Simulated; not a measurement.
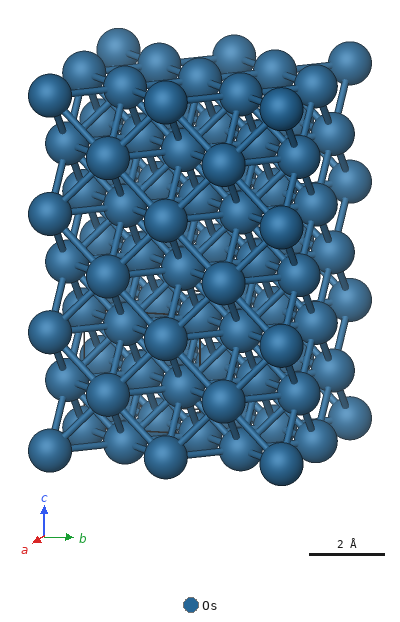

The structure (ball-and-stick view of the cell 4 times as large as that of the calculation, set on its symmetry axes, repeated 2 × 2 × 3, seen slightly off an axis). An atom can appear more than once, as a periodic image. Near neighbours in the periodic cell (some may lie outside the picture): Os has 12 Os at 2.30 Å.

Single-point calculation, with input and output: Os

- system: Os (Fm-3m, 1 atom in the cell)
- method: DFT, PBE, PAW with the program's default frozen-core files, scalar-relativistic, no spin polarisation

Its volume is 0.60 times that of the source entry. It belongs to a series of runs on one base structure; here: volume scaled by 0.602, to set the pressure.

**Input**
```yaml
crystal:
  lattice:
    - [0.0, 1.6281240107, 1.6281240107]
    - [1.6281240107, 0.0, 1.6281240107]
    - [1.6281240107, 1.6281240107, 0.0]
  atoms:
    - { symbol: Os, position: [0.0, 0.0, 0.0] }
kpoints:
  mp_grid: { grid: [20, 20, 20] }
scf:
  occupations: { method: fermi_dirac, width: 0.1 }
hamiltonian:
  xc: pbe
  pseudopotentials: { kind: paw }
output:
  forces: true
  stress: true
  eigenvalues: true
```

Command:
```bash
dft run input.yaml --threads 1 --pin off --max-ram 3584MiB --backend cpu --events-out ev --progress --plain --runs-dir out
```

**The program's output**
```
Engine: dft, x86_64-unknown-linux-gnu
Pseudopotentials: kind: paw
Pseudopotential: Os, paw, valence charge 16, recommended cutoff 420 eV (normal), Os.paw
Functional definition: PBE
  parameter kappa = 0.804
  parameter beta = 0.06672455060314922
  exchange = pbe_x(kappa = kappa, mu = beta*pi^2/3)
  correlation = pbe_c(beta = beta)
Crystal: 1 atoms, lattice volume = 8.632 Å³
Basis set: ecut = 420 eV, 169 PW (Γ), exchange–correlation on 32×32×32 points (8 copies of the dense FFT grid, shifted against one another)
Bands: 12, of which v1, the nominal top of the filled ones, is band 8 counted from 1 (7 counted from 0)
Symmetry: 48 space group operations
Space group: Fm-3m (ITA 225), of the structure as read, at distance tolerance 2.1e-5 Å
k-points: 256 of 8000
Non-local potential: Os, projectors of the file, l = 0: 3, l = 1: 2, l = 2: 2, l = 3: 1
PAW form: soft (Blöchl's): semilocal exchange-correlation on the pseudo side does not see the compensation charge
PAW one-centre angular grid: Os, 590 points (default); XC on 64 Gauss nodes
Initial density: superposition of atomic densities (neutral atoms: chi_scale 0, normalization atom), corrected by the library's trained network
Initial wavefunctions: pseudopotential atomic-orbital guess
Functional: x = pbe(κ = 0.804, μ = 0.2195149727645171), c = pbe(β = 0.06672455060314922)
SCF iter   1: F=—  HF=-11377.394364 eV  |F-HF|=—  |Δ(HF+E_count)|=         —  Δρ=4.38e-2  dr2=6.16e-2  ethr=1.77e-3  ⟨swp⟩=5.0  Hψ=15579  notcnv=0
preconditioner: auto → none  [metal: Δε(μ)=0.010 eV  Ē_g=18.631 eV  σ=0.100 eV  W_gap=0.03  n_scr=0 (ndim 8)  ℏωp=35.7 eV  f_vac=0.000  D(μ)=0.56/eV (n_scr^D=8)]
SCF iter   2: F=—  HF=-11377.367536 eV  |F-HF|=—  |Δ(HF+E_count)|=   2.68e-2  Δρ=1.92e-2  dr2=1.01e-2  ethr=3.85e-4  ⟨swp⟩=1.6  Hψ=5277  notcnv=0  defer=8
SCF iter   3: F=—  HF=-11377.361913 eV  |F-HF|=—  |Δ(HF+E_count)|=   5.62e-3  Δρ=1.33e-3  dr2=3.85e-5  ethr=6.34e-5  ⟨swp⟩=1.5  Hψ=3267  notcnv=0  defer=8
SCF iter   4: F=—  HF=-11377.361868 eV  |F-HF|=—  |Δ(HF+E_count)|=   4.43e-5  Δρ=2.86e-4  dr2=1.25e-6  ethr=2.40e-7  ⟨swp⟩=2.5  Hψ=4724  notcnv=0  defer=8
iter 5 did not close the SCF: its close was put off for the readings that it lacked (scf_convergence_deferred on its scf_iter line)
SCF iter   5: F=-11377.361867 eV  HF=-11377.361867 eV  |F-HF|=1.95e-8  |Δ(HF+E_count)|=   1.41e-6  Δρ=2.95e-5  dr2=3.66e-8  ethr=7.81e-9  ⟨swp⟩=1.5  Hψ=3861  notcnv=0  defer=8
SCF iter   6: F=-11377.361867 eV  HF=-11377.361867 eV  |F-HF|=7.82e-11  |Δ(HF+E_count)|=   1.30e-8  Δρ=1.03e-6  dr2=3.11e-11  ethr=2.29e-10  ⟨swp⟩=2.6  Hψ=11659  notcnv=0
SCF 1 converged in 6 iterations: F = -11377.361867 eV  dr2 = 3.11e-11
  greatest PAW one-centre occupation: 1.004 electrons in one spin orbital (limit 2), on the Os atom at site 0 (counted from 0), in its partial waves of l = 1
SCF converged after 6 iterations
Free energy (F): -11377.361867 eV
Harris-Foulkes:  -11377.361867 eV  (|F-HF|=7.82e-11)
Internal energy: -11377.344183 eV  (E = F + TS)
E sigma→0 (E₀):  -11377.353025 eV
Entropy (-TS):   -0.017684 eV (-17.684 meV/atom)
Fermi energy:    44.712826 eV
--- Per-component energies (eV) ---
  E_band       = 201.650026
  E_kinetic    = 602.562216
  E_local      = -299.902725  (includes V_loc(G=0)·N_el)
  E_nonlocal   = 7.547777
  E_hartree    = 204.658338
  E_xc         = -277.984063
  E_vxc        = -299.154345  (∫ρ·V_xc dr)
  E_paw        = -9019.027279  (= ΣΔE_a)
  E_vpaw       = -218.719434  (= ΣTr[D̂ρ^β])
  E_aug_tail   = -0.000027  (compensation charges beyond the density's cutoff)
  E_ewald      = -2595.198420
  E_smearing   = -0.017684  (= −TS)
  E_closure    = 0.000000  (closes the sum)
  Σ components = -11377.361867   (vs F -11377.361867, Δ=0.00e0)
--- Forces (eV/Å), atoms counted from 1 ---
  atom   1  Os    -0.00000000    -0.00000000     0.00000000
  max |Σ_I F_I| component: 6.57e-32 eV/Å
--- Stress (GPa, compression-positive) ---
      625.838927       0.000000       0.000000
        0.000000     625.838927      -0.000000
        0.000000      -0.000000     625.838927
  P = ⅓ Tr σ = 625.8389 GPa (6258.389 kbar)
--- Band table (eV; the first three rows and the last of 256) ---
  k-point 0: bands = ["-43.2973", "-0.5005", "-0.5005", "-0.5005", "29.8717", "38.5396", "38.5396", "38.5396", "44.7337", "44.7337", "56.0492", "64.8937"]
  k-point 1: bands = ["-43.2786", "-0.6453", "-0.5169", "-0.5169", "30.0999", "38.3923", "38.6428", "38.6428", "44.6157", "44.6157", "56.4628", "64.1632"]
  k-point 2: bands = ["-43.2241", "-1.0560", "-0.5641", "-0.5641", "30.7302", "38.0415", "38.9203", "38.9203", "44.3321", "44.3321", "57.5832", "62.7499"]
  k-point 255: bands = ["-42.2330", "-3.7971", "-3.7971", "-2.4327", "33.8314", "37.4642", "37.4642", "42.5937", "51.4046", "60.7491", "60.7491", "61.3103"]
```

**Summary**

```tsv
quantity	value
outcome	converged
space group (tolerance 0.01 Å)	Fm-3m (225)
electrons treated	16
free energy	−11377.3619 eV
Fermi energy	44.713 eV
pressure	625.84 GPa
largest force (length of the vector)	under 0.001 eV/Å
hardware	1 thread of AMD EPYC (Zen 3), 32 GiB of memory available, shared host
wall time	2.1 s
peak memory	0.34 GiB
```

**Notes**

Spin–orbit coupling is left out, which matters for Os. The cell is under a pressure of 626 GPa at this level, so it is not at its equilibrium volume.
